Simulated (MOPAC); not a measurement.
**SnH2OF (SMILES [OH][SnH][F]): AM1**

What is the vertical ionisation energy of SnH2OF at AM1? 

The results are computed with MOPAC 23.2.5.

17 further runs of the same task are left out: 17 set aside as unsound or not needed.

### Step 1. The structure to begin with

The species is SnH2OF (5 atoms), meant as a doublet with charge 0. As SMILES, `[OH][SnH][F]`. Geometry: optimised at AM1. This is one conformer, not always the lowest.

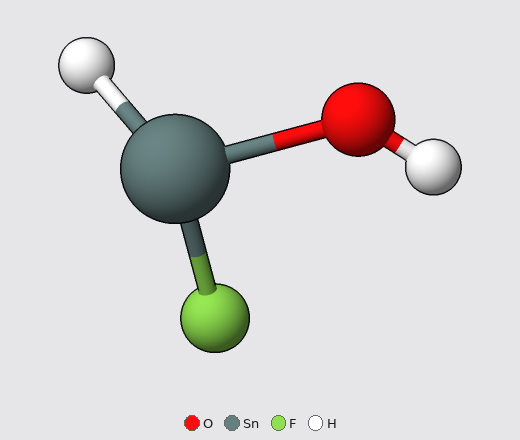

The structure, seen from a chosen angle (oxygen red, tin teal, fluorine green, hydrogen white).

### Step 2. The harmonic vibrations at AM1

File mol.mop:

```
thermo force uhf am1 aux(precision=9) threads=1
FH2OSn, AM1

O -0.787071 1 -1.094008 1 -0.030230 1
Sn 0.349076 1 0.420362 1 0.647328 1
F -0.135133 1 1.574693 1 -0.770018 1
H -1.529458 1 -1.112531 1 -0.599005 1
H 2.026468 1 0.108973 1 0.675912 1
```

Command:

```
$ mopac mol.mop
```

mol.out:

```text
MOPAC v23.2.5
AM1 CALCULATION RESULTS
[...]
           Empirical Formula: H2 O Sn F  =     5 atoms
      MOLECULAR POINT GROUP   :   C1
[...]
 DIPOLE           X         Y         Z       TOTAL
 POINT-CHG.     3.980    -4.284     2.390     6.317
 HYBRID        -1.745     2.198    -0.666     2.884
 SUM            2.235    -2.087     1.724     3.510
          GRADIENT NORM =   0.07819
[...]
          ZERO POINT ENERGY      11.847 KCAL/MOL
[...]
 FREQUENCY           121.64         O 1 -- Sn2         +83.6% (283.5%)      4.2%
[...]
 FREQUENCY           315.59         Sn2 -- H 5         +54.7% ( 83.7%)      0.3%
[...]
 FREQUENCY           645.62         O 1 -- Sn2         +57.9% (107.6%)     97.0%
[...]
 FREQUENCY           677.72         Sn2 -- F 3         +93.9% ( 99.4%)     99.9%
[...]
 FREQUENCY          1622.52         Sn2 -- H 5        +100.0% (100.0%)    100.0%
[...]
 FREQUENCY          3709.61         O 1 -- H 4         +99.6% (100.0%)    100.0%
[...]
   TEMP. (K)   PARTITION FUNCTION   H.O.F.    ENTHALPY  HEAT CAPACITY ENTROPY
                                   KCAL/MOL   CAL/MOLE    CAL/K/MOL  CAL/K/MOL
 298.00  VIB.     0.5094D+01                  1439.5975     9.8480     8.0662
         ROT.     0.5523D+05                   888.2803     2.9808    24.6796
         INT.     0.2813D+06                  2327.8778    12.8288    32.7458
         TRA.     0.1878D+28                  1480.4672     4.9680    41.0356
         TOT.                      -88.130    3808.3450    17.7968    73.7814
 200.00  VIB.     0.2340D+01                   595.9631     7.1147     4.6695
         ROT.     0.3037D+05                   596.1613     2.9808    23.4910
[...]
           FORCE CONSTANT IN CARTESIAN COORDINATES (Millidynes/A)
    ATOM   CHEMICAL       X               Y               Z
   NUMBER   SYMBOL  FORCE CONSTANT  FORCE CONSTANT  FORCE CONSTANT
      1       O        6.251784        3.733398        0.736358
      2      Sn        3.650807        4.930256        1.363728
      3       F        0.113185        4.407903        0.062787
      4       H        3.677112        3.580638        0.646699
      5       H        0.326365        0.320275        1.054634
[...]
 * JOB ENDED NORMALLY *
[...]
```

It took 0.14 s on 1 thread of Arm Neoverse N1, shared host.

### Step 3. The singlet cation: a single-point energy at AM1

File input.mop:

```
AM1 DISP CHARGE=1 1SCF AUX(PRECISION=6) THREADS=1
energy of FH2OSn

O     -0.787071 +1    -1.094008 +1    -0.030230 +1
Sn     0.349076 +1     0.420362 +1     0.647328 +1
F     -0.135133 +1     1.574693 +1    -0.770018 +1
H     -1.529458 +1    -1.112531 +1    -0.599005 +1
H      2.026468 +1     0.108973 +1     0.675912 +1
```

Command:

```
$ mopac input.mop
```

input.out (excerpt; [...] marks lines left out):

```text
MOPAC v23.2.5
AM1 CALCULATION RESULTS
[...]
           Empirical Formula: H2 O Sn F  =     5 atoms
      MOLECULAR POINT GROUP   :   C1
[...]
     SCF FIELD WAS ACHIEVED
[...]
                              SUM =         82.84756 KCAL/MOL = FINAL HEAT OF FORMATION
          TOTAL ENERGY            =       -891.71406 EV
          ELECTRONIC ENERGY       =      -1617.35459 EV
          CORE-CORE REPULSION     =        725.64054 EV
          COSMO AREA              =        100.36 SQUARE ANGSTROMS
          COSMO VOLUME            =         87.95 CUBIC ANGSTROMS
          IONIZATION POTENTIAL    =         15.821308 EV
          HOMO LUMO ENERGIES (EV) =        -15.821 -7.157
          NO. OF FILLED LEVELS    =          9
          MOLECULAR WEIGHT        =        155.7036         POINT GROUP:  C1
[...]
                             CARTESIAN COORDINATES
   1    O       -0.787071000    -1.094008000    -0.030230000
   2   Sn        0.349076000     0.420362000     0.647328000
   3    F       -0.135133000     1.574693000    -0.770018000
   4    H       -1.529458000    -1.112531000    -0.599005000
   5    H        2.026468000     0.108973000     0.675912000
           Empirical Formula: H2 O Sn F  =     5 atoms
      MOLECULAR POINT GROUP   :   C1
[...]
              NET ATOMIC CHARGES AND DIPOLE CONTRIBUTIONS
  ATOM NO.   TYPE          CHARGE      No. of ELECS.   s-Pop       p-Pop
    1          O          -0.842622        6.8426     1.83039     5.01224
    2         Sn           2.411086        1.5889     0.98089     0.60803
    3          F          -0.649250        7.6492     1.88117     5.76808
    4          H           0.259894        0.7401     0.74011
    5          H          -0.179108        1.1791     1.17911
 DIPOLE           X         Y         Z       TOTAL
 POINT-CHG.     3.171     1.012     6.785     7.557
 HYBRID        -1.721     0.304    -0.792     1.919
 SUM            1.450     1.316     5.993     6.304
[...]
 * JOB ENDED NORMALLY *
[...]
```

It took 0.04 s on 1 thread of Arm Neoverse N1, shared host.

### Step 4. Summary of results

Level: AM1.

| quantity | value |
| --- | --- |
| run 2, AM1: heat of formation | -88.1 kcal/mol |
| run 2, AM1: lowest harmonic wavenumber | 122 cm⁻¹ |
| run 2, AM1: highest harmonic wavenumber | 3710 cm⁻¹ |
| run 2, AM1: zero-point energy | 49.6 kJ/mol |
| singlet cation: total energy | -32.76989 Eh |
| singlet cation: HOMO energy | -15.82 eV |
| singlet cation: LUMO energy | -7.16 eV |
| singlet cation: HOMO–LUMO gap | 8.66 eV |
| singlet cation: heat of formation | 82.8 kcal/mol |
| vertical ionisation energy (to the singlet cation) | 7.414 eV |

**Reading.** Removing an electron at fixed nuclei costs 7.41 eV (171 kcal/mol). Only the singlet of the ionised species was computed; a triplet could lie lower. All 9 modes (run 2, AM1) are real, so the shape is a minimum at this level.
